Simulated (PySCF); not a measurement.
## Electronic structure of C3H10FNSi2 (SMILES FC[C@H]1C[SiH2]N[SiH2]1) in real space

Input

```
{"job": {"kind": "nmr", "xc": "PBE0", "basis": "pcSseg-1", "pop": false}, "charge": 0, "multiplicity": 1}
F      2.724500     1.242400    -0.567200
C      2.125000     0.020500    -0.346100
C      0.622500     0.121900    -0.527900
C     -0.053500    -1.223400    -0.248000
Si    -1.907500    -0.917500     0.049500
N     -1.733600     0.689900     0.675100
Si    -0.185200     1.463500     0.567000
H      2.385000    -0.268600     0.677900
H      2.586600    -0.680900    -1.052000
H      0.437800     0.387000    -1.573800
H      0.383800    -1.656500     0.654100
H      0.142700    -1.929600    -1.055900
H     -2.697500    -0.935100    -1.187900
H     -2.491100    -1.809000     1.055400
H     -2.513900     1.172100     1.083900
H      0.452700     1.573400     1.883300
H     -0.285500     2.762000    -0.097000
```

Run with:

```sh
OMP_NUM_THREADS=1 python probes_run.py task.json out
```

Geometry: GFN2-xTB, NEB image 0 of 0 to 8.

Theory: PBE0/pcSseg-1, SCF density, gas phase, non-relativistic in PySCF.

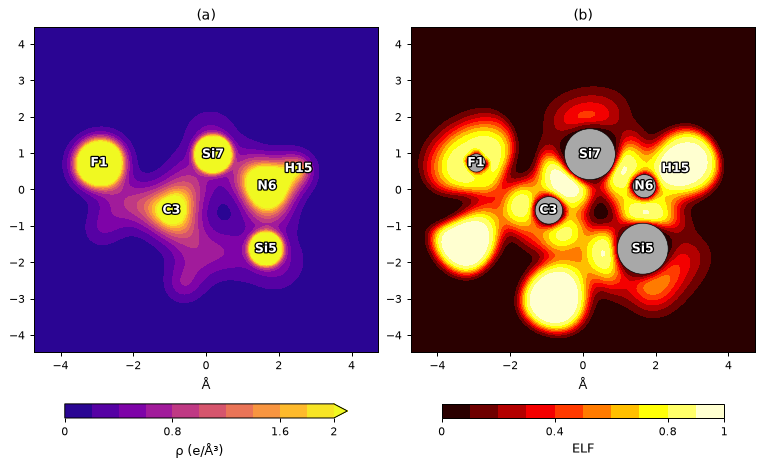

Figure 1. (a) electron density; (b) electron localisation function on the plane of atoms C3, Si7 and N6. Grey discs cover the atomic cores in the ELF map.

What do the fields say about this system?

Answer.
- The plane passes through F, C, Si, N and H nuclei.
- Si–N (1.73 Å): ρ at the midpoint is about 1 e/Å³; the ELF peaks at about 0.90 between the atoms: a shared but strongly polarised pair.
- C–Si (1.91 Å): the density is about 0.92 e/Å³ at the midpoint; the ELF peaks at about 0.95 between the atoms, as expected for localised, covalent bonding.
- N–H (1.00 Å): ρ is about 2.8 e/Å³ halfway; the ELF climbs to about 1 towards the hydrogen, as it does in any bond to H; an ordinary covalent bond to hydrogen.
- The ELF also peaks beside F1, away from the bonds: lone-pair regions.

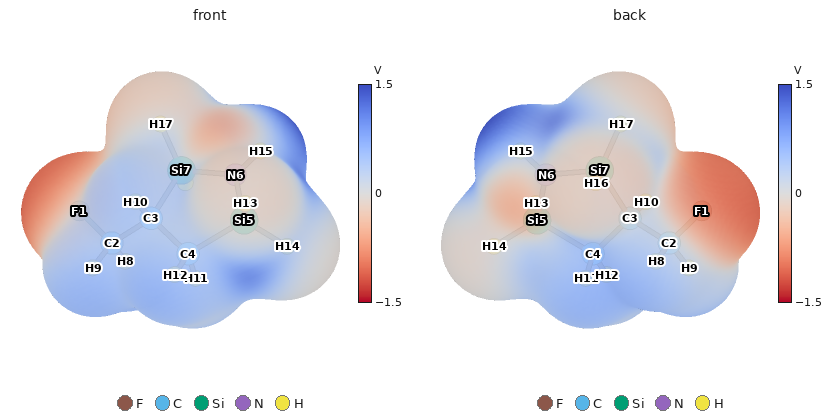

Figure 2. The molecular electrostatic potential painted on the density surface at 0.001 e/bohr³, seen from the front and from behind; red is negative and blue positive.

Where is the surface potential most negative and most positive?

Answer. The most negative region (about −1.0 V) lies over F1, the most positive (about +1.3 V) over H15.

The PBE0/pcSseg-1 NMR shielding run behind this (17 atoms in its input) took 99 s on one thread of AMD EPYC, with a peak memory of 0.83 GiB. The host was shared with other jobs.
